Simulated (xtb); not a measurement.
**Run report: SiPH₄Cl (charge +1), energy and gradient calculation**

- system: SiPH₄Cl, charge +1, multiplicity 2
- method: GFN2-xTB (xtb 6.7.1)

The geometry comes from this level: GFN2-xTB.

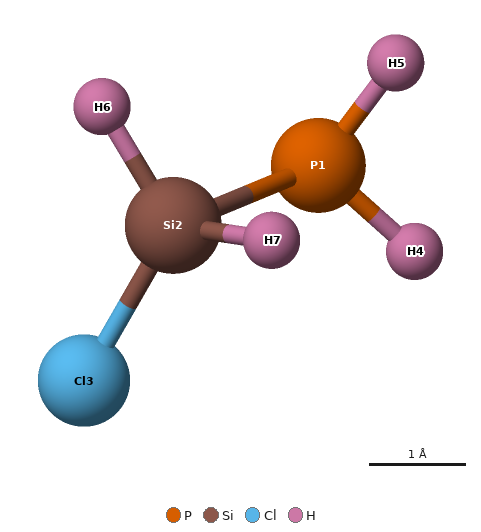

**Figure 1.** The input geometry (ball-and-stick view, seen at a tilt; atoms are numbered from 1 in the order of the input). Bond lengths as drawn: Cl–Si 1.96 Å, H–P 1.39 Å, H–Si 1.46 Å and P–Si 2.42 Å.

Input file (input.xyz)
```
7

P     -1.29853000     0.21693000    -0.35069000
Si     0.90647000    -0.13024000     0.59035000
Cl     0.94881000    -1.91881000     1.39218000
H     -1.68843000    -0.64121000    -1.37393000
H     -1.40561000     1.40914000    -1.05876000
H      0.91374000     1.02705000     1.47313000
H      1.62355000     0.03715000    -0.67228000
```

File .CHRG
```
1
```

File .UHF
```
1
```

Hardware: 1 thread of Intel Xeon @ 2.50GHz (Skylake/Cascade Lake), 160 GiB of memory available, shared host.

Command:
```bash
xtb input.xyz --grad --json --gfn 2 --parallel 1 > input.out
```

Output
```
* xtb version 6.7.1
   ID    Z sym.   atoms
    1   15 P      1
    2   14 Si     2
    3   17 Cl     3
    4    1 H      4-7

           -------------------------------------------------
          |                Calculation Setup                |
           -------------------------------------------------

          program call               : xtb input.xyz --grad --json --gfn 2 --parallel 1
          coordinate file            : input.xyz
          omp threads                :                     1

           -------------------------------------------------
          |                 G F N 2 - x T B                 |
           -------------------------------------------------

      * Hamiltonian:
        H0-scaling (s, p, d)           1.850000    2.230000    2.230000
        zeta-weighting                 0.500000
      * Dispersion:
        s8                             2.700000
        a1                             0.520000
        a2                             5.000000
        s9                             5.000000
      * Repulsion:
        kExp                           1.500000    1.000000
        rExp                           1.000000
      * Coulomb:
        alpha                          2.000000
        third order                    shell-resolved
        anisotropic                    true
        a3                             3.000000
        a5                             4.000000
        cn-shift                       1.200000
        cn-exp                         4.000000
        max-rad                        5.000000

          ...................................................
          :                      SETUP                      :
          :.................................................:
          :  # basis functions                  34          :
          :  # atomic orbitals                  31          :
          :  # shells                           13          :
          :  # electrons                        19          :
          :  max. iterations                   250          :
          :  Hamiltonian                  GFN2-xTB          :
          :  restarted?                      false          :
          :  GBSA solvation                  false          :
          :  PC potential                    false          :
          :  electronic temp.          300.0000000     K    :
          :  accuracy                    1.0000000          :
          :  -> integral cutoff          0.2500000E+02      :
          :  -> integral neglect         0.1000000E-07      :
          :  -> SCF convergence          0.1000000E-05 Eh   :
          :  -> wf. convergence          0.1000000E-03 e    :
          :  Broyden damping             0.4000000          :
          :  net charge                          1          :
          :  unpaired electrons                  1          :
          ...................................................

 iter      E             dE          RMSdq      gap      omega  full diag
   1    -10.3994844 -0.103995E+02  0.863E+00    4.12       0.0  T
   2    -10.4384561 -0.389716E-01  0.542E+00    3.58       1.0  T
   3    -10.4362742  0.218184E-02  0.303E+00    4.30       1.0  T
   4    -10.4457126 -0.943837E-02  0.139E+00    3.93       1.0  T
   5    -10.4448148  0.897742E-03  0.985E-01    4.14       1.0  T
   6    -10.4471223 -0.230746E-02  0.272E-01    3.97       1.0  T
   7    -10.4471732 -0.508536E-04  0.129E-01    3.99       1.0  T
   8    -10.4472009 -0.277466E-04  0.898E-02    3.98       1.0  T
   9    -10.4472190 -0.181363E-04  0.624E-02    3.97       1.0  T
  10    -10.4472304 -0.113179E-04  0.257E-02    3.98       1.5  T
  11    -10.4472320 -0.164825E-05  0.624E-03    3.98       6.1  T
  12    -10.4472320 -0.321096E-07  0.185E-03    3.98      20.4  T
  13    -10.4472320 -0.445416E-08  0.820E-04    3.98      46.1  T
  14    -10.4472320 -0.661952E-09  0.425E-04    3.98      88.8  T

   *** convergence criteria satisfied after 14 iterations ***

         #    Occupation            Energy/Eh            Energy/eV
      -------------------------------------------------------------
         1        2.0000           -1.2349641             -33.6051
       ...           ...                  ...                  ...
         4        2.0000           -0.6653920             -18.1062
         5        2.0000           -0.6513043             -17.7229
         6        2.0000           -0.6481942             -17.6383
         7        2.0000           -0.6416001             -17.4588
         8        2.0000           -0.6205397             -16.8857
         9        2.0000           -0.6138878             -16.7047
        10        1.0000           -0.5602114             -15.2441 (HOMO)
        11                         -0.4139804             -11.2650 (LUMO)
        12                         -0.4007468             -10.9049
        13                         -0.3678668             -10.0102
        14                         -0.3467775              -9.4363
        15                         -0.3245252              -8.8308
       ...                                ...                  ...
        31                          0.8884217              24.1752
      -------------------------------------------------------------
                  HL-Gap            0.1462310 Eh            3.9791 eV
             Fermi-level           -0.5370727 Eh          -14.6145 eV

 SCC (total)                   0 d,  0 h,  0 min,  0.014 sec
 SCC setup                      ...        0 min,  0.000 sec (  0.923%)
 Dispersion                     ...        0 min,  0.000 sec (  0.312%)
 classical contributions        ...        0 min,  0.000 sec (  0.150%)
 integral evaluation            ...        0 min,  0.002 sec ( 14.882%)
 iterations                     ...        0 min,  0.008 sec ( 55.534%)
 molecular gradient             ...        0 min,  0.004 sec ( 26.652%)
 printout                       ...        0 min,  0.000 sec (  1.421%)

         :::::::::::::::::::::::::::::::::::::::::::::::::::::
         ::                     SUMMARY                     ::
         :::::::::::::::::::::::::::::::::::::::::::::::::::::
         :: total energy             -10.396382338672 Eh    ::
         :: gradient norm              0.000257108181 Eh/a0 ::
         :: HOMO-LUMO gap              3.979149212523 eV    ::
         ::.................................................::
         :: SCC energy               -10.447229773142 Eh    ::
         :: -> isotropic ES            0.111783554618 Eh    ::
         :: -> anisotropic ES         -0.014109262878 Eh    ::
         :: -> anisotropic XC         -0.004125595032 Eh    ::
         :: -> dispersion             -0.003719519093 Eh    ::
         :: repulsion energy           0.050847434470 Eh    ::
         :: add. restraining           0.000000000000 Eh    ::
         :: total charge               1.000000000000 e     ::
         :::::::::::::::::::::::::::::::::::::::::::::::::::::

           -------------------------------------------------
          |                Property Printout                |
           -------------------------------------------------

    * Orbital Energies and Occupations

         #    Occupation            Energy/Eh            Energy/eV
      -------------------------------------------------------------
         1        2.0000           -1.2349641             -33.6051
         2        2.0000           -0.9158150             -24.9206
         3        2.0000           -0.8425906             -22.9281
         4        2.0000           -0.6653920             -18.1062
         5        2.0000           -0.6513043             -17.7229
         6        2.0000           -0.6481942             -17.6383
         7        2.0000           -0.6416001             -17.4588
         8        2.0000           -0.6205397             -16.8857
         9        2.0000           -0.6138878             -16.7047
        10        1.0000           -0.5602114             -15.2441 (HOMO)
        11                         -0.4139804             -11.2650 (LUMO)
        12                         -0.4007468             -10.9049
        13                         -0.3678668             -10.0102
        14                         -0.3467775              -9.4363
        15                         -0.3245252              -8.8308
        16                         -0.3002081              -8.1691
        17                         -0.2517185              -6.8496
        18                         -0.2294596              -6.2439
        19                         -0.1859824              -5.0608
        20                         -0.1777534              -4.8369
        21                         -0.1678438              -4.5673
       ...                                ...                  ...
        31                          0.8884217              24.1752
      -------------------------------------------------------------
                  HL-Gap            0.1462310 Eh            3.9791 eV
             Fermi-level           -0.5370727 Eh          -14.6145 eV

     #   Z          covCN         q      C6AA      α(0)
     1  15 P        2.843     0.171   153.013    22.232
     2  14 Si       3.532     0.489    99.782    19.268
     3  17 Cl       0.807     0.004    98.965    15.218
     4   1 H        0.977     0.131     1.521     1.927
     5   1 H        0.977     0.120     1.606     1.980
     6   1 H        0.920     0.047     2.363     2.404
     7   1 H        0.919     0.038     2.483     2.465

 Mol. C6AA /au·bohr⁶  :       1425.203522
 Mol. C8AA /au·bohr⁸  :      67177.031559
 Mol. α(0) /au        :         65.494721

Wiberg/Mayer (AO) data.
largest (>0.10) Wiberg bond orders for each atom

 ---------------------------------------------------------------------------
     #   Z sym  total        # sym  WBO       # sym  WBO       # sym  WBO
 ---------------------------------------------------------------------------
     1  15 P    2.639 --     5 H    0.938     4 H    0.928     2 Si   0.634
     2  14 Si   3.857 --     3 Cl   1.443     6 H    0.860     7 H    0.848
                             1 P    0.634
     3  17 Cl   1.574 --     2 Si   1.443
     4   1 H    0.983 --     1 P    0.928
     5   1 H    0.985 --     1 P    0.938
     6   1 H    0.998 --     2 Si   0.860
     7   1 H    0.998 --     2 Si   0.848
 ---------------------------------------------------------------------------

Topologies differ in total number of bonds
Writing topology from bond orders to xtbtopo.mol

molecular dipole:
                 x           y           z       tot (Debye)
 q only:       -0.117       0.189      -0.056
   full:        0.009      -0.274       0.028       0.701
molecular quadrupole (traceless):
                xx          xy          yy          xz          yz          zz
 q only:        3.236      -0.879      -2.492       4.556      -0.303      -0.745
  q+dip:        0.603      -2.692      -0.483       6.307      -2.864      -0.120
   full:        2.488      -2.755      -1.461       6.521      -2.863      -1.027

           -------------------------------------------------
          | TOTAL ENERGY              -10.396382338672 Eh   |
          | GRADIENT NORM               0.000257108181 Eh/α |
          | HOMO-LUMO GAP               3.979149212523 eV   |
           -------------------------------------------------

------------------------------------------------------------------------
------------------------------------------------------------------------
 total:
 *  cpu-time:     0 d,  0 h,  0 min,  0.031 sec
 * ratio c/w:     0.996 speedup
 SCF:
 *  cpu-time:     0 d,  0 h,  0 min,  0.014 sec
 * ratio c/w:     0.992 speedup
```

Standard error
```
normal termination of xtb
```

Key numbers

| quantity | value |
| --- | --- |
| outcome | converged |
| electrons treated | 19 |
| total energy | −10.396382 hartree |
| dispersion energy | −0.003720 hartree |
| basis functions | 34 |
| largest force | 0.007 eV/Å |
| peak memory | 0.071 GiB |
